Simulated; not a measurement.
## Elastic response of random fluorite-type alloy of CaF2 and CdF2 (96 atoms)

How stiff is random fluorite-type alloy of CaF2 and CdF2 (96 atoms), and how do its levels respond to strain?

Calculated with an electronic-structure code; Kohn-Sham DFT, LDA, PAW (set soft_2), plane waves.

### 1. Starting point

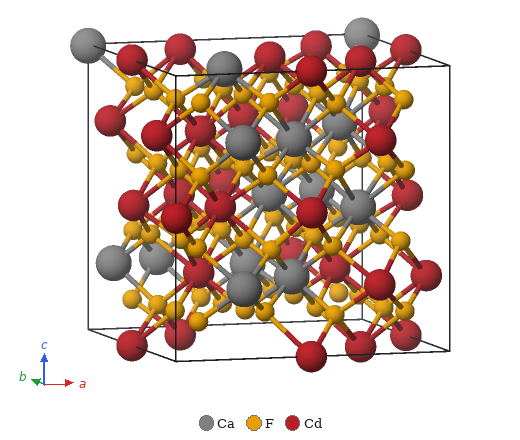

Start, viewed slightly off an axis; calcium grey, fluorine orange, cadmium red. Some periodic images of atoms are drawn too.

The cell holds 96 atoms: 12 Ca, 64 F and 20 Cd. Cell: a = 10.835 Å, b = 10.835 Å, c = 10.835 Å, α = 90.0°, β = 90.0°, γ = 90.0°. It derives from CaF2 (fluorite-type) and CdF2, repeated 2×2×2. Fluorite-type CaF2, 2 x 2 x 2 conventional cells, 20 of 32 Ca sites given to Cd at random (x = 0.625), lattice by Vegard's rule (a = 5.417 Å); every coordinate displaced by a Gaussian of 0.09 Å.

Limits known from the start: The Brillouin zone is sampled at Γ only.

### 2. Single point at the start

The forces at the start show how far the geometry lies from a minimum of this functional.

The input, input.yaml:

```yaml
crystal:
  lattice:
    - [10.8348, 0.0, 0.0]
    - [0.0, 10.8348, 0.0]
    - [0.0, 0.0, 10.8348]
  atoms:
    - { symbol: Ca, position: [0.99782, 0.99576, 0.99432] }
    - { symbol: F, position: [0.12146, 0.12204, 0.12146] }
    - { symbol: F, position: [0.36887, 0.37628, 0.37204] }
    - { symbol: Cd, position: [0.99101, 0.24029, 0.23872] }
    - { symbol: F, position: [0.14026, 0.37775, 0.38031] }
    - { symbol: F, position: [0.36469, 0.1243, 0.1468] }
    - { symbol: Ca, position: [0.25046, 0.00271, 0.24392] }
    - { symbol: F, position: [0.39048, 0.12812, 0.36241] }
    - { symbol: F, position: [0.1203, 0.38624, 0.12994] }
    - { symbol: Ca, position: [0.25602, 0.24724, 0.98736] }
    - { symbol: F, position: [0.36764, 0.36022, 0.12773] }
    - { symbol: F, position: [0.11477, 0.11485, 0.37954] }
    - { symbol: Cd, position: [0.0058, 0.01061, 0.50084] }
    - { symbol: F, position: [0.13189, 0.12792, 0.6275] }
    - { symbol: F, position: [0.36178, 0.36516, 0.88162] }
    - { symbol: Cd, position: [0.00691, 0.24077, 0.76366] }
    - { symbol: F, position: [0.11571, 0.36646, 0.87479] }
    - { symbol: F, position: [0.37135, 0.11471, 0.62486] }
    - { symbol: Ca, position: [0.24949, 0.01209, 0.75578] }
    - { symbol: F, position: [0.37978, 0.11984, 0.87974] }
    - { symbol: F, position: [0.13232, 0.37534, 0.62427] }
    - { symbol: Cd, position: [0.24365, 0.25468, 0.50405] }
    - { symbol: F, position: [0.36787, 0.37835, 0.62572] }
    - { symbol: F, position: [0.12787, 0.11568, 0.88748] }
    - { symbol: Cd, position: [0.99983, 0.50107, 0.99977] }
    - { symbol: F, position: [0.13431, 0.62656, 0.12432] }
    - { symbol: F, position: [0.36596, 0.87569, 0.38027] }
    - { symbol: Ca, position: [0.00976, 0.74146, 0.26114] }
    - { symbol: F, position: [0.12275, 0.87317, 0.35761] }
    - { symbol: F, position: [0.36543, 0.6116, 0.12313] }
    - { symbol: Cd, position: [0.24467, 0.50503, 0.24592] }
    - { symbol: F, position: [0.36749, 0.6288, 0.37721] }
    - { symbol: F, position: [0.12422, 0.88938, 0.11373] }
    - { symbol: Cd, position: [0.25773, 0.757, 0.99985] }
    - { symbol: F, position: [0.36842, 0.86652, 0.11466] }
    - { symbol: F, position: [0.11483, 0.64801, 0.36893] }
    - { symbol: Cd, position: [0.00285, 0.4925, 0.49122] }
    - { symbol: F, position: [0.13211, 0.62356, 0.61962] }
    - { symbol: F, position: [0.37563, 0.85947, 0.88018] }
    - { symbol: Cd, position: [0.99787, 0.74319, 0.75959] }
    - { symbol: F, position: [0.13083, 0.87738, 0.86087] }
    - { symbol: F, position: [0.38585, 0.63724, 0.61778] }
    - { symbol: Cd, position: [0.24977, 0.50075, 0.74193] }
    - { symbol: F, position: [0.37553, 0.63615, 0.87017] }
    - { symbol: F, position: [0.13796, 0.88341, 0.62395] }
    - { symbol: Cd, position: [0.25378, 0.75575, 0.49459] }
    - { symbol: F, position: [0.37228, 0.88188, 0.63627] }
    - { symbol: F, position: [0.11464, 0.613, 0.87494] }
    - { symbol: Cd, position: [0.49669, 0.00661, 0.99868] }
    - { symbol: F, position: [0.62035, 0.12589, 0.1276] }
    - { symbol: F, position: [0.8714, 0.39795, 0.36866] }
    - { symbol: Ca, position: [0.49964, 0.24055, 0.2528] }
    - { symbol: F, position: [0.62087, 0.36882, 0.37544] }
    - { symbol: F, position: [0.87636, 0.12554, 0.13098] }
    - { symbol: Cd, position: [0.74386, 0.99807, 0.24209] }
    - { symbol: F, position: [0.8602, 0.12214, 0.37716] }
    - { symbol: F, position: [0.63181, 0.37304, 0.12572] }
    - { symbol: Cd, position: [0.74971, 0.23649, 0.99845] }
    - { symbol: F, position: [0.87485, 0.36173, 0.11663] }
    - { symbol: F, position: [0.61232, 0.12313, 0.36811] }
    - { symbol: Cd, position: [0.49616, 0.99811, 0.50351] }
    - { symbol: F, position: [0.61596, 0.10332, 0.63742] }
    - { symbol: F, position: [0.87812, 0.36112, 0.89018] }
    - { symbol: Ca, position: [0.50776, 0.23952, 0.7341] }
    - { symbol: F, position: [0.63764, 0.36718, 0.87617] }
    - { symbol: F, position: [0.87736, 0.12511, 0.62401] }
    - { symbol: Cd, position: [0.747, 0.99729, 0.74833] }
    - { symbol: F, position: [0.87415, 0.13204, 0.87108] }
    - { symbol: F, position: [0.61038, 0.3649, 0.63058] }
    - { symbol: Ca, position: [0.74846, 0.26027, 0.48442] }
    - { symbol: F, position: [0.88719, 0.35922, 0.62495] }
    - { symbol: F, position: [0.62557, 0.12223, 0.86553] }
    - { symbol: Cd, position: [0.50324, 0.50059, 0.99202] }
    - { symbol: F, position: [0.62597, 0.6087, 0.14392] }
    - { symbol: F, position: [0.86587, 0.86132, 0.37675] }
    - { symbol: Ca, position: [0.50158, 0.74964, 0.24235] }
    - { symbol: F, position: [0.64169, 0.88365, 0.38459] }
    - { symbol: F, position: [0.86688, 0.62231, 0.13268] }
    [... 12 atom lines left out ...]
    - { symbol: Ca, position: [0.75948, 0.50501, 0.75306] }
    - { symbol: F, position: [0.86931, 0.62684, 0.88035] }
    - { symbol: F, position: [0.62566, 0.88562, 0.61244] }
    - { symbol: Ca, position: [0.75457, 0.7508, 0.49059] }
    - { symbol: F, position: [0.87036, 0.87526, 0.62238] }
    - { symbol: F, position: [0.62962, 0.61923, 0.87473] }
kpoints:
  mp_grid: { grid: [1, 1, 1] }
hamiltonian:
  xc: lda
scf:
  occupations: { method: fixed }
output:
  forces: true
```

On the command line:

```
$ dft run input.yaml --threads 4 --pin off --max-ram 8192MiB --backend cpu --events-out ev --progress --plain --runs-dir out
```

Numbers of over 12 decimals in the logs are rounded to 6 here.

What it wrote:

```text
[...]
Pseudopotentials: kind: paw
Pseudopotential: Ca, paw, valence charge 10, recommended cutoff 420 eV (normal), Ca.paw
Pseudopotential: F, paw, valence charge 7, recommended cutoff 420 eV (normal), F.paw
Pseudopotential: Cd, paw, valence charge 20, recommended cutoff 420 eV (normal), Cd.paw
[... 3 lines on functional and potentials left out ...]
Crystal: 96 atoms, lattice volume = 1271.928 Å³
Basis set: ecut = 420 eV, 24837 PW (Γ)
Bands: 581, of which v1, the nominal top of the filled ones, is band 484 counted from 1 (483 counted from 0)
Symmetry: 1 space group operations
Space group: P1 (ITA 1), of the structure as read, at distance tolerance 1.1e-4 Å
k-points: 1
[... 10 lines on functional and potentials left out ...]
Initial density: superposition of atomic densities (neutral atoms: chi_scale 0, normalization atom), corrected by the library's trained network
Initial wavefunctions: pseudopotential atomic-orbital guess
[...]
SCF iter   1: F=—  HF=-234519.132068 eV  |F-HF|=—  |Δ(HF+E_count)|=         —  Δρ=2.19e-2  dr2=4.36e0  ethr=1.77e-3  ⟨swp⟩=5.0  Hψ=1724  notcnv=0  defer=95
preconditioner: auto → Resta (q_TF=auto, 2.607 Å⁻¹)  ε∞=4.5  [insulator: Δε(μ)=2.799 eV  Ē_g=15.626 eV  n_scr=388 (ndim 8)  ℏωp=29.2 eV  f_vac=0.133  ε∞_Penn≈4.5]
[...]
SCF iter   9: F=—  HF=-234517.827541 eV  |F-HF|=—  |Δ(HF+E_count)|=   4.84e-7  Δρ=3.80e-6  dr2=1.20e-7  ethr=4.28e-10  ⟨swp⟩=2.0  Hψ=883  notcnv=0  defer=90
SCF iter  10: F=-234517.827541 eV  HF=-234517.827541 eV  |F-HF|=2.01e-9  |Δ(HF+E_count)|=   1.11e-7  Δρ=1.43e-6  dr2=1.81e-8  ethr=1.03e-11  ⟨swp⟩=3.0  Hψ=1420  notcnv=0
SCF 1 converged in 10 iterations: F = -234517.827541 eV  dr2 = 1.81e-8
[...]
SCF converged after 10 iterations
Free energy (F): -234517.827541 eV
Harris-Foulkes:  -234517.827541 eV  (|F-HF|=2.01e-9)
Internal energy: -234517.827541 eV  (E = F + TS)
E sigma→0 (E₀):  -234517.827541 eV
Fermi energy:    5.366327 eV
--- Per-component energies (eV) ---
[...]
Σ components = -234517.827541   (vs F -234517.827541, Δ=0.00e0)
--- Forces (eV/Å), atoms counted from 1 ---
  atom   1  Ca     0.11666419    -0.15473876     0.43239431
  atom   2  F     -0.07536709     0.54107481     0.26568774
  atom   3  F      0.39519369    -0.04843634     0.50111511
  atom   4  Cd     0.79245696     0.77563129     0.41549750
[...]
atom  96  F     -0.35336528     0.22145144     0.13077561
  max |Σ_I F_I| component: 1.79e-4 eV/Å
```

It took 16 s on 4 threads of Arm Neoverse V2, shared host; peak memory 1.9 GiB; 62 s of CPU time.

Reading the cycles: dr2 is the Hartree energy of the density residual (eV), the measure of convergence; HF is the Harris–Foulkes estimate of the energy, which meets the free energy F at convergence.

The r.m.s. force at the start is 0.74 eV/Å.

### 3. Cell and atoms relaxed

The cell is relaxed with the atoms, since the starting lattice needn't suit this functional.

The input, input.yaml:

```yaml
crystal:
  lattice:
    - [10.8348, 0.0, 0.0]
    - [0.0, 10.8348, 0.0]
    - [0.0, 0.0, 10.8348]
  atoms:
    [... the 96 atom lines of step 2 ...]
kpoints:
  mp_grid: { grid: [1, 1, 1] }
hamiltonian:
  xc: lda
scf:
  occupations: { method: fixed }
output:
  forces: true
relax:
  f_tol: 0.05
  max_steps: 150
  cell: {}
```

What it wrote:

```text
[...]
Crystal: 96 atoms, lattice volume = 1271.928 Å³
Basis set: ecut = 420 eV, 24837 PW (Γ)
Bands: 581, of which v1, the nominal top of the filled ones, is band 484 counted from 1 (483 counted from 0)
Symmetry: 1 space group operations
[...]
k-points: 1
[...]
SCF iter   1: F=—  HF=-234519.132068 eV  |F-HF|=—  |Δ(HF+E_count)|=         —  Δρ=2.19e-2  dr2=4.36e0  ethr=1.77e-3  ⟨swp⟩=5.0  Hψ=1724  notcnv=0  defer=95
[...]
SCF iter  10: F=-234517.827541 eV  HF=-234517.827541 eV  |F-HF|=1.95e-9  |Δ(HF+E_count)|=   1.11e-7  Δρ=1.43e-6  dr2=1.80e-8  ethr=1.03e-11  ⟨swp⟩=3.0  Hψ=1420  notcnv=0
SCF 1 converged in 10 iterations: F = -234517.827541 eV  dr2 = 1.80e-8
[...]
relax step   1: F+E_penalty+E_count = -234517.82754071 eV  Δ(F+E_penalty+E_count) = +0.000e0 eV  max|allowed force component| = 2.702e0 eV/Å  Δτ_max = 0.0000 Å  P = -3.050 GPa  Ω = 1271.928 Å³  (10 SCF iters, dr2 threshold 1.00e-7 eV, accepted)
[...]
relax step   2: F+E_penalty+E_count = -234525.03715499 eV  Δ(F+E_penalty+E_count) = -7.210e0 eV  max|allowed force component| = 1.491e0 eV/Å  Δτ_max = 0.1949 Å  P = +1.526 GPa  Ω = 1197.551 Å³  energy of the carried Pulay correction = +4.160e-1 eV  (8 SCF iters, dr2 threshold 9.60e-6 eV, accepted)
[...]
relax step   3: F+E_penalty+E_count = -234526.59837101 eV  Δ(F+E_penalty+E_count) = -1.561e0 eV  max|allowed force component| = 7.802e-2 eV/Å  Δτ_max = 0.1605 Å  P = -0.334 GPa  Ω = 1206.463 Å³  energy of the carried Pulay correction = +3.648e-1 eV  (8 SCF iters, dr2 threshold 9.60e-6 eV, accepted)
[...]
relax step   4: F+E_penalty+E_count = -234526.63013858 eV  Δ(F+E_penalty+E_count) = -3.177e-2 eV  max|allowed force component| = 7.148e-3 eV/Å  Δτ_max = 0.0165 Å  P = -0.024 GPa  Ω = 1203.330 Å³  energy of the carried Pulay correction = +3.828e-1 eV  (8 SCF iters, dr2 threshold 3.80e-7 eV, accepted)
relax step   5: F+E_penalty+E_count = -234526.37153568 eV  Δ(F+E_penalty+E_count) = +2.586e-1 eV  max|allowed force component| = 7.132e-3 eV/Å  Δτ_max = 0.0000 Å  P = -0.477 GPa  Ω = 1203.330 Å³  stress off target by 4.81e-1 GPa  SCF on the basis re-selected at this cell (its energy is not comparable with the rows above)  (7 SCF iters)
[...]
relax step   6: F+E_penalty+E_count = -234526.40439696 eV  Δ(F+E_penalty+E_count) = -3.286e-2 eV  max|allowed force component| = 5.451e-3 eV/Å  Δτ_max = 0.0027 Å  P = -0.002 GPa  Ω = 1198.628 Å³  energy of the carried Pulay correction = +2.568e-2 eV  (6 SCF iters, dr2 threshold 5.79e-7 eV, accepted)
[...]
relax step   7: F+E_penalty+E_count = -234526.39139347 eV  Δ(F+E_penalty+E_count) = +1.300e-2 eV  max|allowed force component| = 5.466e-3 eV/Å  Δτ_max = 0.0000 Å  P = -0.026 GPa  Ω = 1198.628 Å³  stress off target by 2.91e-2 GPa  SCF on the basis re-selected at this cell (its energy is not comparable with the rows above)  (6 SCF iters)
[...]
SCF converged after 6 iterations
Free energy (F): -234526.391393 eV
[...]
Internal energy: -234526.391393 eV  (E = F + TS)
E sigma→0 (E₀):  -234526.391393 eV
Fermi energy:    5.701631 eV
[...]
--- Forces (eV/Å), atoms counted from 1 ---
  atom   1  Ca     0.00096858    -0.00310936     0.00067283
  atom   2  F     -0.00112897     0.00156248     0.00156514
  atom   3  F      0.00116858    -0.00136315     0.00037319
  atom   4  Cd     0.00456438    -0.00169450    -0.00236835
  atom   5  F     -0.00328268    -0.00189981     0.00010714
  atom   6  F      0.00110899    -0.00067972    -0.00265501
  atom   7  Ca    -0.00089197     0.00100553    -0.00141985
  atom   8  F      0.00033677    -0.00085927     0.00100950
  atom   9  F     -0.00228594    -0.00135003     0.00229048
  atom  10  Ca     0.00278678     0.00085190    -0.00035611
  atom  11  F      0.00100689     0.00291414     0.00148181
  atom  12  F     -0.00290736     0.00277091     0.00077637
  atom  13  Cd    -0.00055793    -0.00422878    -0.00198197
  atom  14  F      0.00026831    -0.00032360    -0.00169506
[...]
atom  95  F      0.00081589     0.00169119     0.00073829
  atom  96  F     -0.00035004     0.00212290    -0.00025126
  max |Σ_I F_I| component: 5.36e-5 eV/Å
--- Stress (GPa, compression-positive) ---
       -0.024749      -0.002015      -0.000616
       -0.002015      -0.026977       0.002404
       -0.000616       0.002404      -0.025078
  P = ⅓ Tr σ = -0.0256 GPa (-0.256 kbar)
--- Relaxed structure (5 steps of the walk, 5 accepted, 2 SCFs on fresh bases) ---
  F+E_penalty+E_count = -234526.39139347 eV   max|allowed force component| = 5.466e-3 eV/Å   (the final SCF, on the basis selected at the relaxed cell)
  cell:  # Å, volume = 1198.6284 Å³
    - [10.622262, -0.00474396, -0.000957897]
    - [-0.00474396, 10.622864, 0.00234529]
    - [-0.000957897, 0.00234529, 10.622484]
  atoms:
    - { symbol: Ca, position: [0.999882, 0.998690, 0.999651] }
    - { symbol: F, position: [0.124647, 0.123982, 0.125212] }
    - { symbol: F, position: [0.374005, 0.373522, 0.374450] }
    - { symbol: Cd, position: [0.999326, 0.249282, 0.249959] }
[...]
- { symbol: F, position: [0.624485, 0.623792, 0.874566] }
```

Run time: 1.7 min. Hardware: 4 threads; peak memory 1.9 GiB; 6.7 min of CPU time.

The relaxation converged after 5 steps, with a largest force component of 0.0055 eV/Å.

(Continued in part 2 of 3.)

[Logs are printed without paths, hosts, clocks, repeated set-up lines and the standing remarks that a program may print on its own settings, such as how far it seeks lower states.]

[Hosts, paths, dates, database ids (printed as entryN), source tags and the programs' standing remarks are cut or masked in the printed files.]
